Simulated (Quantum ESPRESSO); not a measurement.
# Aluminum (Fm-3m): phonons and their coupling to the electrons, part 2 of 3

Aim: phonons of metallic Aluminum (Fm-3m) and how strongly they couple to the electrons.

Quantum ESPRESSO 7.5; DFT PBE, scalar-relativistic, plane waves, PseudoDojo norm-conserving pseudopotentials.

So far. Step 2 (A first look): No gap opens on this mesh, so smearing is kept; the start stands at -0.67 GPa. Step 4 (Ground state): The cell stands at -0.043 GPa, close enough for phonons. The relaxed cell has a = 4.036 Å (conventional setting).

### Step 7. Phonons on a q mesh

Linear response treats each wavevector in the unit cell, with no supercell; the 6×6×6 mesh fixes the range of the force constants to be had. The change of the potential is kept for the electron-phonon matrix elements.

Input file ph.in:

```
phonons
 &inputph
    prefix='x',
    outdir='./tmp',
    fildyn='x.dyn',
    tr2_ph=1.0d-18,
    alpha_mix(1)=0.4,
    nmix_ph=8,
    ldisp=.true.,
    nq1=6,
    nq2=6,
    nq3=6,
    electron_phonon='interpolated',
    fildvscf='dvscf',
    el_ph_sigma=0.005,
    el_ph_nsigma=10,
 /
```

Started as:

```
$ OMP_NUM_THREADS=1 mpirun -n 4 ph.x -nk 4 -in ph.in > ph.out
```

Numbers of over 12 decimals in the logs are rounded to 6 here.

Log:

```text
[banners, grids, parts of the stress and lines that vanish by symmetry left out]
[banner, memory and clock lines left out]
Program PHONON v.7.5

[...]
Exchange-correlation= PBE
                           (   1   4   3   4   0   0   0)
[...]
(  16 q-points):
[...]
kinetic-energy cut-off    =      40.0000  Ry
     charge density cut-off    =     160.0000  Ry
     convergence threshold     =      1.0E-18
[...]
Exchange-correlation= PBE
                           (   1   4   3   4   0   0   0)
[...]
q = (   0.0000000   0.0000000   0.0000000 )
     49 Sym.Ops. (with q -> -q+G )
     G cutoff =  117.8800  (   3767 G-vectors)     FFT grid: ( 24, 24, 24)
     number of k points=   195  Marzari-Vanderbilt smearing, width (Ry)=  0.0200
[...]
Mode symmetry, O_h (m-3m)  point group:
[...]
Representation #   1 modes #   1   2   3
[...]
End of self-consistent calculation
     Convergence has been achieved
[...]
q = (    0.000000000   0.000000000   0.000000000 )
[...]
freq (    1) =       0.006157 [THz] =       0.205364 [cm-1]
     freq (    2) =       0.006157 [THz] =       0.205364 [cm-1]
     freq (    3) =       0.006157 [THz] =       0.205364 [cm-1]
[...]
Mode symmetry, O_h (m-3m)  point group:
     freq (   1-   3) =          0.2  [cm-1]   --> T_1u G_15  G_4- I
[...]
lambda(    1)=  0.0000   gamma=    0.13 GHz
     lambda(    2)=  0.0000   gamma=    0.13 GHz
     lambda(    3)=  0.0000   gamma=    0.13 GHz
[...]
Mode symmetry, C_3v (3m)   point group:
[...]
Representation #   1 mode #   1
[...]
End of self-consistent calculation
     Convergence has been achieved
     Representation #   2 modes #   2   3
[...]
End of self-consistent calculation
     Convergence has been achieved
[...]
q = (    0.117851130   0.117851130  -0.117851130 )
[...]
freq (    1) =       2.317426 [THz] =      77.301005 [cm-1]
     freq (    2) =       2.317426 [THz] =      77.301005 [cm-1]
     freq (    3) =       4.559490 [THz] =     152.088201 [cm-1]
[...]
Mode symmetry, C_3v (3m)   point group:
     freq (   1-   2) =         77.3  [cm-1]   --> E    L_3
     freq (   3-   3) =        152.1  [cm-1]   --> A_1  L_1
[...]
lambda(    1)=  0.1736   gamma=    2.39 GHz
     lambda(    2)=  0.1732   gamma=    2.39 GHz
     lambda(    3)=  0.2185   gamma=   11.66 GHz
[...]
Mode symmetry, C_3v (3m)   point group:
[...]
Representation #   1 mode #   1
[...]
End of self-consistent calculation
     Convergence has been achieved
     Representation #   2 modes #   2   3
[...]
Convergence has been achieved
[...]
q = (    0.235702260   0.235702260  -0.235702260 )
[...]
freq (    1) =       3.988621 [THz] =     133.046065 [cm-1]
     freq (    2) =       3.988621 [THz] =     133.046065 [cm-1]
     freq (    3) =       8.068614 [THz] =     269.140005 [cm-1]
[...]
Mode symmetry, C_3v (3m)   point group:
     freq (   1-   2) =        133.0  [cm-1]   --> E    L_3
     freq (   3-   3) =        269.1  [cm-1]   --> A_1  L_1
[...]
lambda(    1)=  0.0412   gamma=    1.68 GHz
     lambda(    2)=  0.0415   gamma=    1.69 GHz
     lambda(    3)=  0.1893   gamma=   31.63 GHz
[...]
Mode symmetry, D_3d (-3m)  point group:
[...]
Representation #   1 mode #   1
[...]
Convergence has been achieved
     Representation #   2 modes #   2   3
[...]
Convergence has been achieved
[...]
q = (   -0.353553391  -0.353553391   0.353553391 )
[...]
freq (    1) =       4.175943 [THz] =     139.294456 [cm-1]
     freq (    2) =       4.175943 [THz] =     139.294456 [cm-1]
     freq (    3) =       9.697120 [THz] =     323.461109 [cm-1]
[...]
Mode symmetry, D_3d (-3m)  point group:
     freq (   1-   2) =        139.3  [cm-1]   --> E_u  L_3'
     freq (   3-   3) =        323.5  [cm-1]   --> A_2u L_2'
[...]
lambda(    1)=  0.0866   gamma=    3.88 GHz
     lambda(    2)=  0.0891   gamma=    3.99 GHz
     lambda(    3)=  0.1621   gamma=   39.13 GHz
[...]
Mode symmetry, C_4v (4mm)  point group:
[...]
Representation #   1 mode #   1
[...]
Convergence has been achieved
     Representation #   2 modes #   2   3
[...]
Convergence has been achieved
[...]
q = (    0.235702260   0.000000000  -0.000000000 )
[...]
freq (    1) =       2.841236 [THz] =      94.773430 [cm-1]
     freq (    2) =       2.841236 [THz] =      94.773430 [cm-1]
[...]
Mode symmetry, C_4v (4mm)  point group:
     freq (   1-   2) =         94.8  [cm-1]   --> E    G_5 D_5
     freq (   3-   3) =        162.3  [cm-1]   --> A_1  G_1 D_1
[...]
lambda(    1)=  0.2982   gamma=    6.18 GHz
     lambda(    2)=  0.2982   gamma=    6.18 GHz
[...]
Mode symmetry, C_s (m)     point group:
[...]
Convergence has been achieved
[...]
Convergence has been achieved
[...]
Convergence has been achieved
[...]
q = (    0.353553391   0.117851130  -0.117851130 )
[...]
Mode symmetry, C_s (m)     point group:
     freq (   1-   1) =        138.9  [cm-1]   --> A''
     freq (   2-   2) =        155.1  [cm-1]   --> A'
     freq (   3-   3) =        247.5  [cm-1]   --> A'
[...]
Mode symmetry, C_s (m)     point group:
[...]
Convergence has been achieved
[...]
Convergence has been achieved
[...]
q = (   -0.235702260  -0.471404521   0.471404521 )
[...]
Mode symmetry, C_s (m)     point group:
     freq (   1-   1) =        155.7  [cm-1]   --> A''
     freq (   2-   2) =        194.6  [cm-1]   --> A'
     freq (   3-   3) =        304.5  [cm-1]   --> A'
[...]
Mode symmetry, C_s (m)     point group:
[...]
q = (   -0.117851130  -0.353553391   0.353553391 )
[...]
Mode symmetry, C_s (m)     point group:
     freq (   1-   1) =        153.9  [cm-1]   --> A''
     freq (   2-   2) =        196.3  [cm-1]   --> A'
     freq (   3-   3) =        292.0  [cm-1]   --> A'
[...]
Mode symmetry, C_2v (mm2)  point group:
[...]
q = (    0.000000000  -0.235702260   0.235702260 )
[...]
Mode symmetry, C_2v (mm2)  point group:
     freq (   1-   1) =        119.4  [cm-1]   --> B_1  D_3  S_3
     freq (   2-   2) =        143.6  [cm-1]   --> B_2  D_4  S_4
     freq (   3-   3) =        223.2  [cm-1]   --> A_1  D_1  S_1
[...]
Mode symmetry, C_4v (4mm)  point group:
[...]
Representation #   2 modes #   2   3
[...]
q = (    0.471404521   0.000000000  -0.000000000 )
[...]
Mode symmetry, C_4v (4mm)  point group:
     freq (   1-   2) =        165.2  [cm-1]   --> E    G_5 D_5
     freq (   3-   3) =        281.6  [cm-1]   --> A_1  G_1 D_1
[...]
Mode symmetry, C_s (m)     point group:
[...]
q = (   -0.117851130  -0.589255651   0.589255651 )
[...]
Mode symmetry, C_s (m)     point group:
     freq (   1-   1) =        185.3  [cm-1]   --> A''
     freq (   2-   2) =        219.5  [cm-1]   --> A'
     freq (   3-   3) =        299.4  [cm-1]   --> A'
[...]
Mode symmetry, C_2v (mm2)  point group:
[...]
q = (   -0.000000000  -0.471404521   0.471404521 )
[...]
Mode symmetry, C_2v (mm2)  point group:
     freq (   1-   1) =        181.6  [cm-1]   --> B_1  D_3  S_3
     freq (   2-   2) =        273.3  [cm-1]   --> B_2  D_4  S_4
     freq (   3-   3) =        279.3  [cm-1]   --> A_1  D_1  S_1
[...]
Mode symmetry, D_4h(4/mmm) point group:
[...]
Representation #   2 modes #   2   3
[...]
q = (   -0.707106781   0.000000000   0.000000000 )
[...]
Mode symmetry, D_4h(4/mmm) point group:
     freq (   1-   2) =        193.3  [cm-1]   --> E_u  X_5' M_5'
     freq (   3-   3) =        321.0  [cm-1]   --> A_2u X_4' M_4'
[...]
Mode symmetry, C_s (m)     point group:
[...]
Convergence has been achieved
[...]
Convergence has been achieved
[...]
q = (   -0.235702260  -0.471404521   0.707106781 )
[...]
freq (    2) =       6.276155 [THz] =     209.349989 [cm-1]
     freq (    3) =       8.491929 [THz] =     283.260262 [cm-1]
[...]
Mode symmetry, C_s (m)     point group:
     freq (   1-   1) =        175.0  [cm-1]   --> A'
     freq (   2-   2) =        209.3  [cm-1]   --> A''
     freq (   3-   3) =        283.3  [cm-1]   --> A'
[...]
lambda(    2)=  0.1137   gamma=   11.49 GHz
     lambda(    3)=  0.1783   gamma=   33.01 GHz
[...]
Mode symmetry, C_2  (2)    point group:
[...]
Convergence has been achieved
[...]
Convergence has been achieved
[...]
Convergence has been achieved
[...]
q = (   -0.117851130  -0.353553391   0.589255651 )
[...]
freq (    1) =       5.587530 [THz] =     186.379950 [cm-1]
     freq (    2) =       7.282959 [THz] =     242.933366 [cm-1]
     freq (    3) =       8.470035 [THz] =     282.529954 [cm-1]
[...]
Mode symmetry, C_2  (2)    point group:
     freq (   1-   1) =        186.4  [cm-1]   --> B
     freq (   2-   2) =        242.9  [cm-1]   --> A
     freq (   3-   3) =        282.5  [cm-1]   --> B
[...]
lambda(    1)=  0.0916   gamma=    7.34 GHz
     lambda(    2)=  0.1591   gamma=   21.66 GHz
     lambda(    3)=  0.1816   gamma=   33.45 GHz
[...]
Mode symmetry, C_2v (mm2)  point group:
[...]
Convergence has been achieved
     Representation #   2 mode #   2
[...]
End of self-consistent calculation
     Convergence has been achieved
     Representation #   3 mode #   3
[...]
End of self-consistent calculation
     Convergence has been achieved
[...]
q = (   -0.707106781   0.235702260   0.000000000 )
[...]
freq (    1) =       6.370092 [THz] =     212.483407 [cm-1]
     freq (    2) =       6.826978 [THz] =     227.723487 [cm-1]
     freq (    3) =       8.822729 [THz] =     294.294548 [cm-1]
[...]
Mode symmetry, C_2v (mm2)  point group:
     freq (   1-   1) =        212.5  [cm-1]   --> A_1  D_1  S_1
     freq (   2-   2) =        227.7  [cm-1]   --> B_2  D_4  S_4
     freq (   3-   3) =        294.3  [cm-1]   --> B_1  D_3  S_3
[...]
lambda(    1)=  0.0745   gamma=    7.76 GHz
     lambda(    2)=  0.1204   gamma=   14.40 GHz
     lambda(    3)=  0.1348   gamma=   26.93 GHz
[...]
11  -0.235702260   0.707106781   0.000000000
         12   0.000000000   0.235702260   0.707106781


[key lines of the parts left out:]
the Fermi energy is     7.9608 ev
```

Elapsed: 38 min, on 4 MPI ranks of Intel Xeon at 2.70GHz, shared host.

This step gave:

```yaml
largest_acoustic_frequency_at_the_zone_centre_before_the_sum_rule: 0.21 cm⁻¹
lowest_mode_on_the_q_mesh_acoustic_ones_at_the_zone_centre_apart: 77.3 cm⁻¹
```

Frequencies (cm⁻¹) at each irreducible wavevector; negative means imaginary. Frequencies by wavevector:

```csv
q (fractions),star,mode 1,mode 2,mode 3
0 0 0,1,0.21,0.21,0.21
0 0 0.1667,8,77.3,77.3,152.1
0 0 0.3333,8,133.1,133.1,269.1
0 0 -0.5,4,139.3,139.3,323.5
0 0.1667 0.1667,6,94.77,94.77,162.3
0 0.1667 0.3333,24,138.9,155.1,247.5
0 0.1667 -0.5,24,155.7,194.6,304.4
0 0.1667 -0.3333,24,153.9,196.3,292
0 0.1667 -0.1667,12,119.4,143.6,223.2
0 0.3333 0.3333,6,165.2,165.2,281.6
0 0.3333 -0.5,24,185.3,219.5,299.4
0 0.3333 -0.3333,12,181.6,273.3,279.3
0 -0.5 -0.5,3,193.3,193.3,321
0.1667 0.3333 -0.5,24,175,209.3,283.3
0.1667 0.3333 -0.3333,24,186.4,242.9,282.5
0.1667 -0.5 -0.3333,12,212.5,227.7,294.3
```

Couplings of single modes at a Gaussian broadening of 0.02 Ry, as ph.x prints them; it sets λ to zero for modes under 20 cm⁻¹. Mode couplings, the first 40 of 45 rows:

```csv
q (fractions),mode,frequency (cm⁻¹),λ,linewidth γ (GHz)
0 0 0.1667,1,77.3,0.1736,2.39
0 0 0.1667,2,77.3,0.1732,2.39
0 0 0.1667,3,152.1,0.2185,11.66
0 0 0.3333,1,133.1,0.0412,1.68
0 0 0.3333,2,133.1,0.0415,1.69
0 0 0.3333,3,269.1,0.1893,31.63
0 0 -0.5,1,139.3,0.0866,3.88
0 0 -0.5,2,139.3,0.0891,3.99
0 0 -0.5,3,323.5,0.1621,39.13
0 0.1667 0.1667,1,94.77,0.2982,6.18
0 0.1667 0.1667,2,94.77,0.2982,6.18
0 0.1667 0.1667,3,162.3,0.3223,19.58
0 0.1667 0.3333,1,138.9,0.1307,5.82
0 0.1667 0.3333,2,155.1,0.086,4.77
0 0.1667 0.3333,3,247.5,0.282,39.87
0 0.1667 -0.5,1,155.7,0.1321,7.39
0 0.1667 -0.5,2,194.6,0.1048,9.15
0 0.1667 -0.5,3,304.4,0.2078,44.44
0 0.1667 -0.3333,1,153.9,0.0324,1.77
0 0.1667 -0.3333,2,196.3,0.0864,7.68
0 0.1667 -0.3333,3,292,0.1514,29.78
0 0.1667 -0.1667,1,119.4,0.0305,1
0 0.1667 -0.1667,2,143.6,0.1488,7.08
0 0.1667 -0.1667,3,223.2,0.4104,47.19
0 0.3333 0.3333,1,165.2,0.1311,8.25
0 0.3333 0.3333,2,165.2,0.1311,8.25
0 0.3333 0.3333,3,281.6,0.1846,33.77
0 0.3333 -0.5,1,185.3,0.0908,7.19
0 0.3333 -0.5,2,219.5,0.0942,10.47
0 0.3333 -0.5,3,299.4,0.1487,30.74
0 0.3333 -0.3333,1,181.6,0.0537,4.09
0 0.3333 -0.3333,2,273.3,0.1695,29.2
0 0.3333 -0.3333,3,279.3,0.1468,26.42
0 -0.5 -0.5,1,193.3,0.1322,11.4
0 -0.5 -0.5,2,193.3,0.1305,11.25
0 -0.5 -0.5,3,321,0.1294,30.76
0.1667 0.3333 -0.5,1,175,0.0686,4.85
0.1667 0.3333 -0.5,2,209.3,0.1137,11.49
0.1667 0.3333 -0.5,3,283.3,0.1783,33.01
0.1667 0.3333 -0.3333,1,186.4,0.0916,7.34
```

The acoustic modes at Γ come out as far as 0.2 cm⁻¹ from zero, where they should vanish, a small numerical error.

### Step 8. Force constants in real space

The dynamical matrices of the mesh are Fourier-transformed to force constants in real space.

Input file q2r.in:

```
 &input
    fildyn='x.dyn',
    zasr='crystal',
    flfrc='x.fc',
    la2F=.true.,
 /
```

Started as:

```
$ q2r.x < q2r.in > q2r.out
```

Log:

```text
[banners, grids, parts of the stress and lines that vanish by symmetry left out]
[banner, memory and clock lines left out]
Program Q2R v.7.5

  reading grid info from file x.dyn0

  reading force constants from file x.dyn1
  Dielectric Tensor not found
  nqs=            1
 q=   0.00000000  0.00000000  0.00000000
  reading force constants from file x.dyn2
  nqs=            8
 q=   0.11785113  0.11785113 -0.11785113
[...]
reading force constants from file x.dyn15
  nqs=           24
[...]
reading force constants from file x.dyn16
  nqs=           12
[...]
q=  -0.23570226  0.70710678  0.00000000
 q=   0.00000000  0.23570226  0.70710678

      q-space grid ok, #points =  216

      fft-check success (sum of imaginary terms < 10^-12)

   Preparing gamma for a2F

 Broadening =      0.005
      q-space grid ok, #points =  216

      fft-check success (sum of imaginary terms < 10^-12)

 Broadening =      0.010
[...]
Broadening =      0.045
      q-space grid ok, #points =  216

      fft-check success (sum of imaginary terms < 10^-12)

 Broadening =      0.050
      q-space grid ok, #points =  216

      fft-check success (sum of imaginary terms < 10^-12)
```

Wall time 0.84 s (1 thread).

### Step 9. Interpolated phonon bands

From the force constants any wavevector is cheap; points of the mesh come back as solved, but for the sum rule and, in polar crystals, the LO-TO term at Γ; the rest is interpolation.

Input file matdyn.in:

```
 &input
    asr='crystal',
    flfrc='x.fc',
    flfrq='x.freq',
    flvec='x.modes',
    q_in_band_form=.true.,
    q_in_cryst_coord=.true.,
 /
8
  0.0000000   0.0000000   0.0000000  12  ! GAMMA
  0.5000000   0.0000000   0.5000000  12  ! X
  0.6250000   0.2500000   0.6250000   1  ! U
  0.3750000   0.3750000   0.7500000  12  ! K
  0.0000000   0.0000000   0.0000000  12  ! GAMMA
  0.5000000   0.5000000   0.5000000  12  ! L
  0.5000000   0.2500000   0.7500000  12  ! W
  0.5000000   0.0000000   0.5000000   1  ! X
```

Started as:

```
$ matdyn.x -in matdyn.in > matdyn.out
```

Log:

```text
[banner, memory and clock lines left out]
Program MATDYN v.7.5

 mass for atomic type   1 not given; uses mass from file x.fc
 Norm of the difference between old and new effective charges:    0.000000

 Norm of the difference between old and new force-constants:   1.06066e-08

     Message from routine matdyn:
     Z* not found in file x.fc, TO-LO splitting at q=0 will be absent!
     Message from routine matdyn:
     Z* not found in file x.fc, TO-LO splitting at q=0 will be absent!

Note: The following floating-point exceptions are signalling: IEEE_UNDERFLOW_FLAG
```

Run time: 0.71 s. Hardware: 1 thread.

Read from the output:

| Quantity | Value |
| --- | --- |
| lowest frequency on the path | 0 cm⁻¹ |
| mean frequency | 207.9 cm⁻¹ |
| Debye temperature (second moment) | 403 K |
| logarithmic mean frequency | 197.3 cm⁻¹ |

Matdyn.x, sum rule crystal. Phonon branches along the path, in cm⁻¹:

```csv
point,branch 1,branch 2,branch 3
Γ,0,0,0
X,193,193,321
U,190,259,292
jump to K,190,259,292
Γ,0,0,0
L,139,139,324
W,212,259,259
X,193,193,321
```

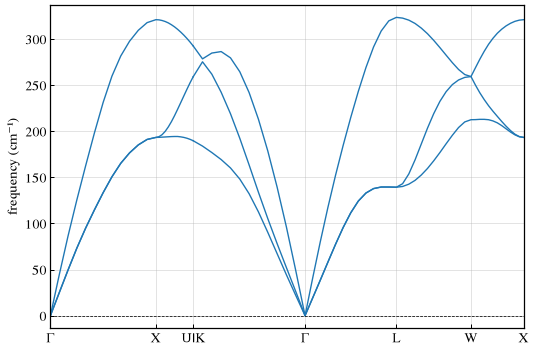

Phonon branches along the path.

Lowest modes at the softest wavevector of the mesh; phase exp(i q.(R + tau)). Modes at q = (0.167, 0.000, 0.000):

```csv
mode,frequency (cm⁻¹)
1,77.3
2,77.3
3,152.1
```

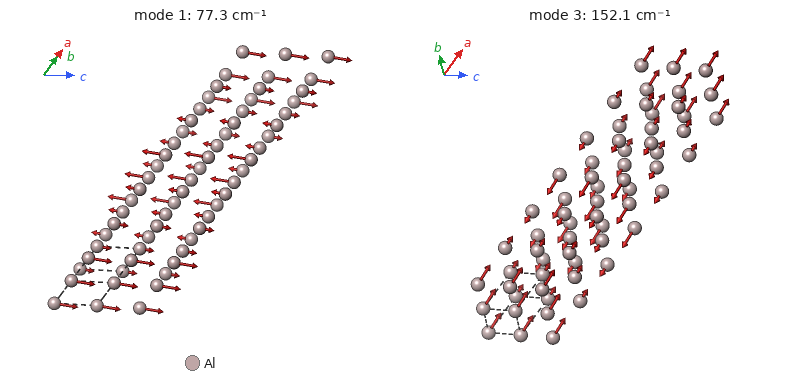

Displacement patterns of modes 1 and 3 at q = (0.167, 0.000, 0.000); arrows are exaggerated. 6×2×2 cells are drawn. The axes are those of the cell as run, not the conventional ones. Some periodic images of atoms are drawn too.

Force constants by pair (phonopy on the run's constants); pairs near half the supercell's span include their periodic images. Pair force constants, by row:

```csv
atom,neighbour,distance (Å),third of the trace (eV/Å²),along the pair's line (eV/Å²)
Al1,itself,0,4.676,–
Al1,Al,2.854,-0.384,-1.287
Al1,Al,4.036,-0.0393,-0.1295
Al1,Al,4.943,0.0068,0.0475
Al1,Al,5.708,-0.0083,-0.0331
Al1,Al,6.382,2.00e-4,0.0032
Al1,Al,6.991,0.0218,0.043
```

Harmonic mean-square displacement, third of the trace. Mean-square displacements:

```csv
T (K),Al1 U_eq (Å²)
0,0.00339
100,0.00444
300,0.00987
600,0.01901
```

Mode patterns, pair constants, displacements and means over the zone were worked out by phonopy from the force constants of q2r.x.

All branches are real along the path.

(Part 2 of 3 ends here.)

[Host names and launcher messages were left out of these logs when they were recorded.]

[Logs are printed without paths, hosts, clocks, repeated set-up lines and the standing remarks that a program may print on its own settings, such as how far it seeks lower states.]

[Hosts, paths, dates, database ids (printed as entryN), source tags and the programs' standing remarks are cut or masked in the printed files.]
